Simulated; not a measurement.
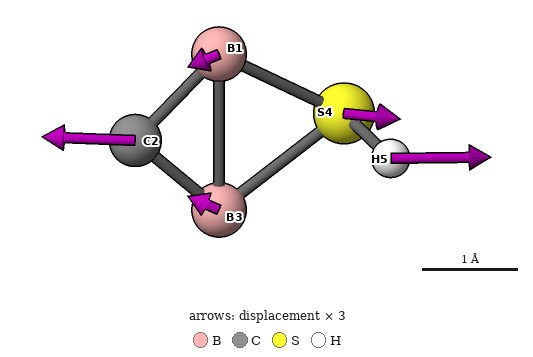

A relaxation of CHB$_{2}$S (charge +1). The starting structure is drawn; purple arrows show the displacements, magnified 3 times. The two geometries are superimposed by the best rigid fit.

A ball-and-stick model, seen at a tilt.



Computed with an electronic-structure code, RKS PBE-D4/def2-SVP.

Input
```yaml
crystal:
  periodic: [false, false, false]
  atoms:
    - {symbol: B, position_ang: [0.609080, 0.312414, 0.718775]}
    - {symbol: C, position_ang: [0.674671, -0.953979, 0.652651]}
    - {symbol: B, position_ang: [-0.360023, -0.921251, -0.082663]}
    - {symbol: S, position_ang: [-0.820442, 0.685002, -0.062208]}
    - {symbol: H, position_ang: [-0.103287, 0.877814, -1.226555]}
basis:
  gaussian: {orbitals: def2-SVP}
total_charge: 1
hamiltonian: {xc: pbe, dispersion: d4}
relax: {f_tol: 0.03, max_steps: 250}
```

Command:
```bash
dft run in.yaml --threads 2 --pin off --events-out ev --progress --plain --max-ram 4352MiB
```

### Describe the change and its energy.

The atom that moves furthest after the best rigid fit is H5 (0.36 Å). By element the largest moves are H 0.36 Å, C 0.33 Å, S 0.21 Å, B 0.12 Å. Some distances before and after: C2–S4 2.331 → 2.815 Å, B1–S4 1.671 → 1.890 Å, B1–C2 1.270 → 1.394 Å, B1–B3 1.762 → 1.658 Å. Bond angles that change, for instance: B1–C2–B3 87.8° → 73.0°, C2–B1–S4 104.0° → 117.3°, B1–S4–B3 63.6° → 52.0°. The energy falls by 250.9 kJ/mol in 5 geometry steps. The largest force component goes from 9.3 to 0.015 eV/Å.

Timing: the run behind this (5 atoms in its input) needed 5.5 s of wall time on 2 threads of Arm Neoverse V2. The host was shared with other jobs. The program was a development build.
